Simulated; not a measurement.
# Is TaGeB in the AlB2 type a stable metal?

The plan: relax TaGeB in the AlB2 type, check its phonons, and, if the lattice is stable, compute its Eliashberg function and ρ(T).

Main program and level: unnamed code; DFT PBEsol, scalar-relativistic, plane waves, PAW; PAW set soft_1.

The structure was built from a prototype and need not be the compound's stable phase.

### 1. Starting point

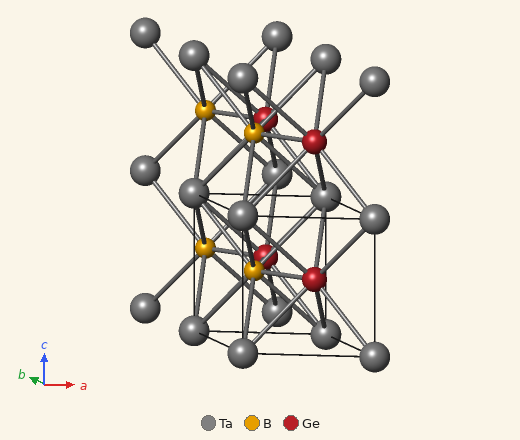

The cell as given, slightly off an axis (tantalum grey, boron orange, germanium red). 1×2×2 cells are drawn. Some periodic images of atoms are drawn too.

### 2. Rough relaxation

Large forces or a large pressure at the start call for a first relaxation with loose thresholds.

The input, input.yaml:

```yaml
crystal:
  lattice:
    - [3.74425, 0.0, 0.0]
    - [-1.87212, 3.24261, 0.0]
    - [0.0, 0.0, 3.93146]
  atoms:
    - { symbol: Ta, position: [0.0, 0.0, 0.0] }
    - { symbol: B, position: [0.33333333, 0.66666667, 0.5] }
    - { symbol: Ge, position: [0.66666667, 0.33333333, 0.5] }
kpoints:
  mp_grid: { grid: [6, 6, 6] }
hamiltonian:
  xc: pbesol
  pseudopotentials: { kind: paw, paw: { folder: soft_1 }, xc_functional: pbe }
scf:
  occupations: { method: gaussian, width: 0.1 }
output:
  forces: true
  stress: true
  eigenvalues: true
relax:
  adjacent_minimum: "off"
  f_tol: 0.05
  max_steps: 80
  cell: { stress_tol: 0.5 }
```

Command:

```
$ dft run input.yaml --threads 4 --pin off --max-ram 12288MiB --backend cpu --events-out ev --progress --plain --runs-dir out
```

Numbers of over 12 decimals in the logs are rounded to 6 here.

The log of the run:

```text
The last accepted step is kept in <dir> (removed where the run ends without a failure and the disk answers)
Engine: dft, aarch64-unknown-linux-gnu
Pseudopotentials: kind: paw
Pseudopotential: Ta, paw, valence charge 13, recommended cutoff 420 eV (normal), soft_1/Ta.paw
Pseudopotential: B, paw, valence charge 3, recommended cutoff 420 eV (normal), soft_1/B.paw
Pseudopotential: Ge, paw, valence charge 14, recommended cutoff 420 eV (normal), soft_1/Ge.paw
Functional definition: PBEsol
  exchange = pbesol_x
  correlation = pbesol_c
Crystal: 3 atoms, lattice volume = 47.732 Å³
Basis set: ecut = 420 eV, 925 PW (Γ), exchange–correlation on 54×54×54 points (8 copies of the dense FFT grid, shifted against one another)
Bands: 19, of which v1, the nominal top of the filled ones, is band 15 counted from 1 (14 counted from 0)
Symmetry: 12 space group operations
Space group: P-6m2 (ITA 187), of the structure as read, at distance tolerance 3.6e-5 Å
k-points: 28 of 216 (time reversal used)
Non-local potential: Ta, projectors of the file, l = 0: 3, l = 1: 2, l = 2: 2, l = 3: 1
Non-local potential: B, projectors of the file, l = 0: 2, l = 1: 2, l = 2: 1
Non-local potential: Ge, projectors of the file, l = 0: 2, l = 1: 2, l = 2: 3, l = 3: 1
PAW form: soft (Blöchl's): semilocal exchange-correlation on the pseudo side does not see the compensation charge
PAW frozen core: Ta, regenerated for the run's functional, and the local potential with it (the file was generated under x = pbe(κ = 0.804, μ = 0.219515), c = pbe(β = 0.066725))
PAW frozen core: B, regenerated for the run's functional, and the local potential with it (the file was generated under x = pbe(κ = 0.804, μ = 0.219515), c = pbe(β = 0.066725))
PAW frozen core: Ge, regenerated for the run's functional, and the local potential with it (the file was generated under x = pbe(κ = 0.804, μ = 0.219515), c = pbe(β = 0.066725))
PAW one-centre angular grid: Ta, 590 points (default); XC on 64 Gauss nodes
PAW one-centre angular grid: B, 110 points (default); XC on 64 Gauss nodes
PAW one-centre angular grid: Ge, 590 points (default); XC on 64 Gauss nodes
Initial density: superposition of atomic densities (chi_scale 0.1, normalization cell, long waves kept (reshape's long-wave potential 0.00 eV rms))
Initial wavefunctions: pseudopotential atomic-orbital guess
Functional: x = pbesol(κ = 0.804, μ = 0.123457), c = pbesol(β = 0.046)
SCF iter   1: F=—  HF=-14211.447601 eV  |F-HF|=—  |Δ(HF+E_count)|=         —  Δρ=4.16e-2  dr2=1.26e0  ethr=3.10e-3  ⟨swp⟩=5.0  Hψ=2117  notcnv=0
preconditioner: auto → Kerker (q_TF=auto, 2.525 Å⁻¹)  [metal: Δε(μ)=0.023 eV  Ē_g=14.631 eV  σ=0.100 eV  W_gap=0.13  n_scr=20 (ndim 8)  ℏωp=25.2 eV  f_vac=0.000  D(μ)=1.99/eV (n_scr^D=20)]
SCF iter   2: F=—  HF=-14211.187037 eV  |F-HF|=—  |Δ(HF+E_count)|=   2.61e-1  Δρ=2.14e-2  dr2=2.19e-1  ethr=3.10e-3  ⟨swp⟩=3.0  Hψ=1150  notcnv=0  defer=2
SCF iter   3: F=—  HF=-14211.144642 eV  |F-HF|=—  |Δ(HF+E_count)|=   4.24e-2  Δρ=8.00e-3  dr2=2.89e-2  ethr=7.31e-4  ⟨swp⟩=2.4  Hψ=860  notcnv=0  defer=2
SCF iter   4: F=—  HF=-14211.138938 eV  |F-HF|=—  |Δ(HF+E_count)|=   5.70e-3  Δρ=1.97e-3  dr2=1.55e-3  ethr=9.62e-5  ⟨swp⟩=2.0  Hψ=946  notcnv=0  defer=2
SCF iter   5: F=—  HF=-14211.138406 eV  |F-HF|=—  |Δ(HF+E_count)|=   5.32e-4  Δρ=5.64e-4  dr2=1.30e-4  ethr=5.17e-6  ⟨swp⟩=2.0  Hψ=836  notcnv=0  defer=2
SCF iter   6: F=—  HF=-14211.138384 eV  |F-HF|=—  |Δ(HF+E_count)|=   2.21e-5  Δρ=1.05e-4  dr2=4.57e-6  ethr=4.32e-7  ⟨swp⟩=2.6  Hψ=852  notcnv=0  defer=2
SCF iter   7: F=—  HF=-14211.138385 eV  |F-HF|=—  |Δ(HF+E_count)|=   1.38e-6  Δρ=2.23e-5  dr2=2.97e-7  ethr=1.52e-8  ⟨swp⟩=2.0  Hψ=835  notcnv=0  defer=2
SCF iter   8: F=-14211.138385 eV  HF=-14211.138385 eV  |F-HF|=5.53e-9  |Δ(HF+E_count)|=   8.04e-8  Δρ=3.67e-6  dr2=1.11e-8  ethr=3.33e-10  ⟨swp⟩=4.4  Hψ=1738  notcnv=0
the search or the solves at the SCF's close seem to have found levels that the self-consistency loop had missed (the run counts 1). By its estimate they hold under 1e-12 electrons; where the run keeps them, the occupations were computed again with them
SCF 1 converged in 8 iterations: F = -14211.138385 eV  dr2 = 1.11e-8
  greatest PAW one-centre occupation: 0.999 electrons in one spin orbital (limit 2), on the Ta atom at site 0 (counted from 0), in its partial waves of l = 0
relax step   1: F+E_penalty+E_count = -14211.13838517 eV  Δ(F+E_penalty+E_count) = +0.000e0 eV  max|allowed force component| = 7.247e-17 eV/Å  Δτ_max = 0.0000 Å  P = -26.537 GPa  Ω = 47.732 Å³  (8 SCF iters, dr2 threshold 1.00e-7 eV, accepted)
Crystal: 3 atoms, lattice volume = 42.500 Å³
Basis set: ecut = 420 eV, 829 PW (Γ), exchange–correlation on 54×54×54 points (8 copies of the dense FFT grid, shifted against one another)
Initial density: handed on by an earlier stage of this run
Initial wavefunctions: those handed on with the density
iter 1 solved again at ethr=1.31e-4 eV; its pass at ethr=3.10e-3 eV (dr2=3.93e-2 eV) is discarded
SCF iter   1: F=—  HF=-14211.882718 eV  |F-HF|=—  |Δ(HF+E_count)|=         —  Δρ=7.66e-3  dr2=4.01e-2  ethr=1.31e-4  ⟨swp⟩=1.0  Hψ=2997  notcnv=0
preconditioner: auto → none  [metal: Δε(μ)=0.023 eV  Ē_g=16.139 eV  σ=0.100 eV  W_gap=0.13  n_scr=8 (ndim 8)  ℏωp=26.7 eV  f_vac=0.000  D(μ)=2.51/eV (n_scr^D=20)]
SCF iter   2: F=—  HF=-14211.871409 eV  |F-HF|=—  |Δ(HF+E_count)|=   1.13e-2  Δρ=1.74e-3  dr2=7.64e-4  ethr=1.31e-4  ⟨swp⟩=2.0  Hψ=795  notcnv=0
SCF iter   3: F=—  HF=-14211.871387 eV  |F-HF|=—  |Δ(HF+E_count)|=   2.16e-5  Δρ=6.71e-4  dr2=8.76e-5  ethr=2.55e-6  ⟨swp⟩=2.1  Hψ=801  notcnv=0
SCF iter   4: F=—  HF=-14211.871449 eV  |F-HF|=—  |Δ(HF+E_count)|=   6.20e-5  Δρ=2.28e-4  dr2=9.19e-6  ethr=2.92e-7  ⟨swp⟩=2.0  Hψ=837  notcnv=0
SCF iter   5: F=—  HF=-14211.871456 eV  |F-HF|=—  |Δ(HF+E_count)|=   6.68e-6  Δρ=3.70e-5  dr2=4.59e-7  ethr=3.06e-8  ⟨swp⟩=2.0  Hψ=831  notcnv=0
SCF iter   6: F=-14211.871456 eV  HF=-14211.871456 eV  |F-HF|=6.51e-8  |Δ(HF+E_count)|=   1.26e-7  Δρ=1.20e-5  dr2=8.76e-8  ethr=1.00e-9  ⟨swp⟩=5.2  Hψ=2154  notcnv=0
SCF 2 converged in 6 iterations: F = -14211.871456 eV  dr2 = 8.76e-8
relax step   2: F+E_penalty+E_count = -14211.87145592 eV  Δ(F+E_penalty+E_count) = -7.331e-1 eV  max|allowed force component| = 4.395e-17 eV/Å  Δτ_max = 0.0000 Å  P = -16.280 GPa  Ω = 42.500 Å³  energy of the carried Pulay correction = +2.139e-3 eV  (6 SCF iters, dr2 threshold 3.00e-7 eV, accepted)
Crystal: 3 atoms, lattice volume = 38.133 Å³
Basis set: ecut = 420 eV, 761 PW (Γ), exchange–correlation on 54×54×54 points (8 copies of the dense FFT grid, shifted against one another)
[...]
[... from here on, the SCF cycles and remarks between the steps are left out ...]
relax step   4: F+E_penalty+E_count = -14212.12733535 eV  Δ(F+E_penalty+E_count) = -5.601e-3 eV  max|allowed force component| = 1.426e-16 eV/Å  Δτ_max = 0.0000 Å  P = +0.239 GPa  Ω = 38.179 Å³  energy of the carried Pulay correction = +4.061e-3 eV  (6 SCF iters, dr2 threshold 3.00e-7 eV, accepted)
relax step   5: F+E_penalty+E_count = -14212.12904502 eV  Δ(F+E_penalty+E_count) = -1.710e-3 eV  max|allowed force component| = 1.958e-16 eV/Å  Δτ_max = 0.0000 Å  P = +0.129 GPa  Ω = 38.192 Å³  energy of the carried Pulay correction = +4.036e-3 eV  (6 SCF iters, dr2 threshold 3.00e-7 eV, accepted)
relax step   6: F+E_penalty+E_count = -14212.11781884 eV  Δ(F+E_penalty+E_count) = +1.123e-2 eV  max|allowed force component| = 3.142e-17 eV/Å  Δτ_max = 0.0000 Å  P = +0.521 GPa  Ω = 38.028 Å³  energy of the carried Pulay correction = +3.980e-3 eV  (6 SCF iters, dr2 threshold 3.00e-7 eV, rejected (line search))
relax step   7: F+E_penalty+E_count = -14212.13101175 eV  Δ(F+E_penalty+E_count) = -1.967e-3 eV  max|allowed force component| = 1.079e-16 eV/Å  Δτ_max = 0.0000 Å  P = -0.120 GPa  Ω = 38.220 Å³  energy of the carried Pulay correction = +4.002e-3 eV  (7 SCF iters, accepted)
relax step   8: F+E_penalty+E_count = -14212.13472594 eV  Δ(F+E_penalty+E_count) = -3.714e-3 eV  max|allowed force component| = 2.544e-17 eV/Å  Δτ_max = 0.0000 Å  P = +0.146 GPa  Ω = 38.137 Å³  energy of the carried Pulay correction = +3.974e-3 eV  (6 SCF iters, dr2 threshold 3.00e-7 eV, accepted)
relax step   9: F+E_penalty+E_count = -14212.13541552 eV  Δ(F+E_penalty+E_count) = -6.896e-4 eV  max|allowed force component| = 5.069e-17 eV/Å  Δτ_max = 0.0000 Å  P = -0.073 GPa  Ω = 38.177 Å³  energy of the carried Pulay correction = +3.981e-3 eV  (6 SCF iters, dr2 threshold 3.00e-7 eV, accepted)
relax step  10: F+E_penalty+E_count = -14212.13305148 eV  Δ(F+E_penalty+E_count) = +2.364e-3 eV  max|allowed force component| = 5.069e-17 eV/Å  Δτ_max = 0.0000 Å  P = -0.117 GPa  Ω = 38.177 Å³  stress off target by 5.07e-1 GPa  SCF on the basis re-selected at this cell (its energy is not comparable with the rows above)  (6 SCF iters)
relax step  11: F+E_penalty+E_count = -14212.13335914 eV  Δ(F+E_penalty+E_count) = -3.077e-4 eV  max|allowed force component| = 6.457e-17 eV/Å  Δτ_max = 0.0000 Å  P = +0.023 GPa  Ω = 38.148 Å³  energy of the carried Pulay correction = +6.194e-6 eV  (6 SCF iters, dr2 threshold 3.00e-7 eV, accepted)
iter 1 solved again at ethr=1.30e-8 eV; its pass at ethr=3.10e-3 eV (dr2=3.90e-6 eV) is discarded
SCF iter   1: F=—  HF=-14212.133390 eV  |F-HF|=—  |Δ(HF+E_count)|=         —  Δρ=2.12e-5  dr2=4.70e-9  ethr=1.30e-8  ⟨swp⟩=3.6  Hψ=3938  notcnv=0
preconditioner: auto → none  [metal: Δε(μ)=0.079 eV  Ē_g=16.894 eV  σ=0.100 eV  W_gap=0.38  n_scr=8 (ndim 8)  ℏωp=28.2 eV  f_vac=0.000  D(μ)=2.48/eV (n_scr^D=20)]
SCF iter   2: F=—  HF=-14212.133388 eV  |F-HF|=—  |Δ(HF+E_count)|=   2.05e-6  Δρ=1.06e-5  dr2=1.16e-9  ethr=1.57e-11  ⟨swp⟩=2.5  Hψ=874  notcnv=0
iter 3 did not close the SCF: its close was put off for the readings that it lacked (scf_convergence_deferred on its scf_iter line)
SCF iter   3: F=-14212.133388 eV  HF=-14212.133388 eV  |F-HF|=6.55e-11  |Δ(HF+E_count)|=   2.74e-9  Δρ=5.49e-7  dr2=9.24e-11  ethr=3.86e-12  ⟨swp⟩=1.3  Hψ=542  notcnv=0
iter 4 did not close the SCF: its close was put off for the readings that it lacked (scf_convergence_deferred on its scf_iter line)
SCF iter   4: F=-14212.133388 eV  HF=-14212.133388 eV  |F-HF|=9.09e-12  |Δ(HF+E_count)|=  9.09e-12  Δρ=8.77e-8  dr2=1.67e-12  ethr=1.00e-12  ⟨swp⟩=2.0  Hψ=613  notcnv=0
iter 5 did not close the SCF: its close was put off for the readings that it lacked (scf_convergence_deferred on its scf_iter line)
SCF iter   5: F=-14212.133388 eV  HF=-14212.133388 eV  |F-HF|=5.46e-12  |Δ(HF+E_count)|=  5.46e-12  Δρ=4.38e-8  dr2=5.18e-13  ethr=1.00e-12  ⟨swp⟩=1.0  Hψ=532  notcnv=0
iter 6 did not close the SCF: its close was put off for the readings that it lacked (scf_convergence_deferred on its scf_iter line)
SCF iter   6: F=-14212.133388 eV  HF=-14212.133388 eV  |F-HF|=1.82e-12  |Δ(HF+E_count)|=  3.64e-12  Δρ=1.87e-8  dr2=5.64e-14  ethr=1.00e-12  ⟨swp⟩=1.0  Hψ=532  notcnv=0
SCF iter   7: F=-14212.133388 eV  HF=-14212.133388 eV  |F-HF|=5.46e-12  |Δ(HF+E_count)|=  1.82e-12  Δρ=3.12e-9  dr2=4.09e-15  ethr=1.00e-12  ⟨swp⟩=1.0  Hψ=1181  notcnv=0
SCF 12 converged in 7 iterations: F = -14212.133388 eV  dr2 = 4.09e-15
relax step  12: F+E_penalty+E_count = -14212.13338822 eV  Δ(F+E_penalty+E_count) = -2.907e-5 eV  max|allowed force component| = 6.881e-17 eV/Å  Δτ_max = 0.0000 Å  P = +0.023 GPa  Ω = 38.148 Å³  stress off target by 5.91e-2 GPa  SCF on the basis re-selected at this cell (its energy is not comparable with the rows above)  (7 SCF iters)
basis re-selected at this cell: Δ(F+E_penalty+E_count) = -2.907e-5 eV, ΔP = -0.000 GPa vs the last step (what re-selecting the basis moved, of the pressure what is left beyond the Pulay correction that the steps carried, after the strain that the cell walked since its last selection, with what the two solves' SCF thresholds leave and, on support functions, any second-order correction that the steps lacked; it is no m [...]
SCF converged after 7 iterations
Free energy (F): -14212.133388 eV
Harris-Foulkes:  -14212.133388 eV  (|F-HF|=5.46e-12)
Internal energy: -14212.120967 eV  (E = F + TS)
E sigma→0 (E₀):  -14212.127177 eV
Entropy (-TS):   -0.012422 eV (-4.141 meV/atom)
Fermi energy:    17.731694 eV
--- Per-component energies (eV) ---
  E_band       = -145.703948
  E_kinetic    = 539.511297
  E_local      = -2432.803281  (includes V_loc(G=0)·N_el)
  E_nonlocal   = 221.703303
  E_hartree    = 1134.949586
  E_xc         = -424.200247
  E_vxc        = -339.579621  (∫ρ·V_xc dr)
  E_paw        = -10231.725128  (= ΣΔE_a)
  E_vpaw       = -404.434934  (= ΣTr[D̂ρ^β])
  E_aug_tail   = 0.000117  (compensation charges beyond the density's cutoff)
  E_ewald      = -3020.702974
  E_core_change = 1.146361  (= ΣΔE_core)
  E_smearing   = -0.012422  (= −TS)
  E_closure    = -0.000000  (closes the sum)
  Σ components = -14212.133388   (vs F -14212.133388, Δ=0.00e0)
--- Forces (eV/Å), atoms counted from 1 ---
  atom   1  Ta    -0.00000000    -0.00000000    -0.00000000
  atom   2  B      0.00000000     0.00000000    -0.00000000
  atom   3  Ge    -0.00000000     0.00000000     0.00000000
  max |Σ_I F_I| component: 3.47e-17 eV/Å
--- Stress (GPa, compression-positive) ---
        0.059091      -0.000000      -0.000000
       -0.000000       0.059091      -0.000000
        0.000000      -0.000000      -0.050434
  P = ⅓ Tr σ = 0.0226 GPa (0.226 kbar)
--- Band table (eV; the first three rows and the last of 28) ---
  k-point 0: bands = [... 11 lower, 12.8305, 14.0726, 15.2092, 17.5264, 18.3738, 18.3738, 19.2897, 19.2897]
  k-point 1: bands = [... 11 lower, 13.1580, 13.1580, 16.2675, 16.7145, 16.7145, 17.7867, 19.7563, 19.7563]
  k-point 2: bands = [... 11 lower, 14.0984, 14.0984, 15.3957, 15.3957, 17.8718, 17.8718, 18.1067, 18.5857]
  k-point 27: bands = [... 11 lower, 11.4101, 12.4845, 13.1691, 18.0706, 19.8910, 20.2732, 20.4075, 20.6307]
--- Relaxed structure (10 steps of the walk, 9 accepted, 2 SCFs on fresh bases) ---
  F+E_penalty+E_count = -14212.13338822 eV   max|allowed force component| = 6.881e-17 eV/Å   (the final SCF, on the basis selected at the relaxed cell)
  cell:  # Å, volume = 38.1477 Å³
    - [3.611266, -2.7842252950347575e-6, -1.2219564456379451e-17]
    - [-1.805631, 3.127449, 6.1097740692960626e-18]
    - [-1.2830545635333787e-17, 0, 3.377686]
  atoms:
    - { symbol: Ta, position: [0, 0, 0] }
    - { symbol: B, position: [0.333333, 0.666667, 0.500000] }
    - { symbol: Ge, position: [0.666667, 0.333333, 0.500000] }
```

Run time: 10 s. Hardware: 4 threads of Arm Neoverse V1, shared host; peak memory 0.34 GiB.

The steps of the relaxation:

| step | energy less that of the first step (eV) | largest force component (eV/Å) | pressure (GPa) | volume (Å³) |
| --- | --- | --- | --- | --- |
| 1 | 0.0000 | 0.0000 | -26.54 | 47.73 |
| 2 | -0.7331 | 0.0000 | -16.28 | 42.50 |
| 3 | -0.9833 | 0.0000 | 0.67 | 38.13 |
| 4 | -0.9889 | 0.0000 | 0.24 | 38.18 |
| 5 | -0.9907 | 0.0000 | 0.13 | 38.19 |
| 6 | -0.9794 | 0.0000 | 0.52 | 38.03 |
| 7 | -0.9926 | 0.0000 | -0.12 | 38.22 |
| 8 | -0.9963 | 0.0000 | 0.15 | 38.14 |
| 9 | -0.9970 | 0.0000 | -0.07 | 38.18 |
| 10* | -0.9947 | 0.0000 | -0.12 | 38.18 |
| 11 | -0.9950 | 0.0000 | 0.02 | 38.15 |
| 12* | -0.9950 | 0.0000 | 0.02 | 38.15 |

Relaxation steps marked * repeat the geometry before them on a plane-wave basis chosen anew for their cell, so energy and pressure can jump there. Relaxation step 6 was tried and not accepted.

Forces are held to the 12 operations that the run works with; a distortion that breaks them can't arise in this run.

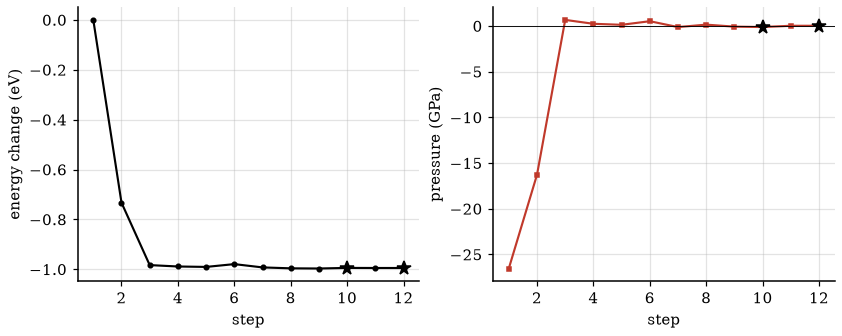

Energy and pressure along the relaxation. Stars mark steps on a basis chosen anew.

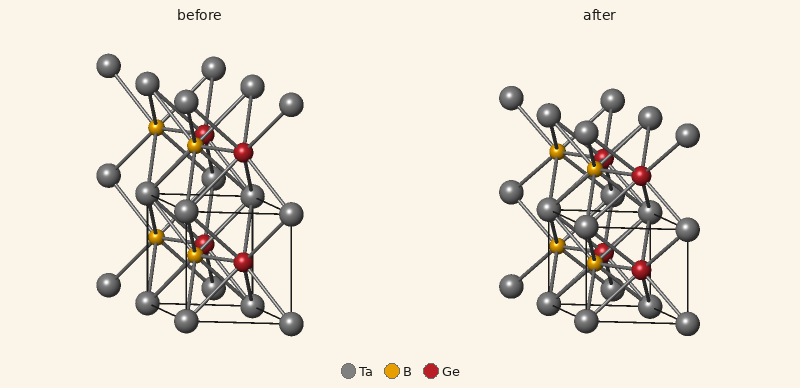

The structure before and after the relaxation, drawn at the same scale.

| cell as run | before | after | change |
| --- | --- | --- | --- |
| a (Å) | 3.744 | 3.611 | -3.6 % |
| b (Å) | 3.744 | 3.611 | -3.6 % |
| c (Å) | 3.931 | 3.378 | -14.1 % |
| volume (Å³/atom) | 15.91 | 12.72 | -20.1 % |

The relaxed structure:

```xyz
3
Lattice="3.6113 0.0000 0.0000 -1.8056 3.1274 0.0000 0.0000 0.0000 3.3777" Properties=species:S:1:pos:R:3 pbc="T T T"
Ta    0.0000    0.0000    0.0000
B     0.0000    2.0850    1.6888
Ge    1.8056    1.0425    1.6888
```

Numbers from this step:

* pressure: 0.02258 GPa
* volume per atom: 12.72 Å³/atom
* metallic on mesh: yes
* gap on the k-mesh: 0 eV

The largest force is now zero by symmetry and the largest stress component 0.059 GPa.

### 3. Relaxation

Lattice constant and positions set the bands and the force constants, so the cell is relaxed first.

input.yaml, the sections that differ from step 2:

```yaml
crystal:
  lattice:
    - [3.611265842, -2.7842e-06, 0.0]
    - [-1.8056305098, 3.1274493511, 0.0]
    - [0.0, 0.0, 3.3776863058]
  atoms:
    - { symbol: Ta, position: [0.0, 0.0, 0.0] }
    - { symbol: B, position: [0.3333333333, 0.6666666667, 0.5] }
    - { symbol: Ge, position: [0.6666666667, 0.3333333333, 0.5] }
kpoints:
  mp_grid: { grid: [9, 9, 10] }
relax:
  adjacent_minimum: "off"
  f_tol: 0.005
  max_steps: 80
  cell: { stress_tol: 0.05 }
# hamiltonian, scf, output: as in step 2
```

The log of the run:

```text
[the first part of the log is left out]
  E_paw        = -10231.783084  (= ΣΔE_a)
  E_vpaw       = -404.540633  (= ΣTr[D̂ρ^β])
  E_aug_tail   = 0.000112  (compensation charges beyond the density's cutoff)
  E_ewald      = -3020.485903
  E_core_change = 1.146361  (= ΣΔE_core)
  E_smearing   = -0.006549  (= −TS)
  E_closure    = 0.000000  (closes the sum)
  Σ components = -14212.173853   (vs F -14212.173853, Δ=0.00e0)
[...]
--- Stress (GPa, compression-positive) ---
       -0.012887      -0.000000       0.000000
       -0.000000      -0.012887       0.000000
        0.000000       0.000000       0.018770
  P = ⅓ Tr σ = -0.0023 GPa (-0.023 kbar)
--- Band table (eV; the first three rows and the last of 72) ---
[...]
--- Relaxed structure (4 steps of the walk, 4 accepted, 1 SCFs on fresh bases) ---
[...]
cell:  # Å, volume = 38.1609 Å³
    - [3.580787, -2.760708252136616e-6, 0.0]
    - [-1.790391, 3.101054, 0.0]
    - [0.0, 0.0, 3.436614]
  atoms:
    - { symbol: Ta, position: [0, 0, 0.0] }
    - { symbol: B, position: [0.333333, 0.666667, 0.5] }
    - { symbol: Ge, position: [0.666667, 0.333333, 0.5] }
```

Elapsed: 7.8 s, on 4 threads; peak memory 0.37 GiB; 29 s of CPU time.

Step by step:

| step | energy less that of the first step (eV) | largest force component (eV/Å) | pressure (GPa) | volume (Å³) |
| --- | --- | --- | --- | --- |
| 1 | 0.0000 | 0.0000 | 0.04 | 38.15 |
| 2 | -0.0041 | 0.0000 | -1.84 | 38.52 |
| 3 | -0.0066 | 0.0000 | -0.03 | 38.17 |
| 4 | -0.0066 | 0.0000 | 0.00 | 38.16 |
| 5 | -0.0066 | 0.0000 | 0.00 | 38.16 |

The log counts 1 steps on a newly chosen plane-wave basis, not all of them marked here; energy and pressure can jump at such steps.

| conventional cell, symmetrised | before | after | change |
| --- | --- | --- | --- |
| a (Å) | 3.611 | 3.581 | -0.8 % |
| b (Å) | 3.611 | 3.581 | -0.8 % |
| c (Å) | 3.378 | 3.437 | +1.7 % |
| volume (Å³/atom) | 12.72 | 12.72 | +0.0 % |

The relaxed structure:

```
Ta B Ge
1.0
     3.58079    0.00000    0.00000
    -1.79039    3.10105    0.00000
     0.00000    0.00000    3.43661
Ta B Ge
1 1 1
Cartesian
  0.0000 0.0000 0.0000
  0.0000 2.0674 1.7183
  1.7904 1.0337 1.7183
```

Numbers from this step:

- pressure: -0.002335 GPa

The largest force is now zero by symmetry and the largest stress component 0.019 GPa.

[end of part 1 of 3]

[Logs are printed without paths, hosts, clocks, repeated set-up lines and the standing remarks that a program may print on its own settings, such as how far it seeks lower states.]

[Hosts, paths, dates, database ids (printed as entryN), source tags and the programs' standing remarks are cut or masked in the printed files.]
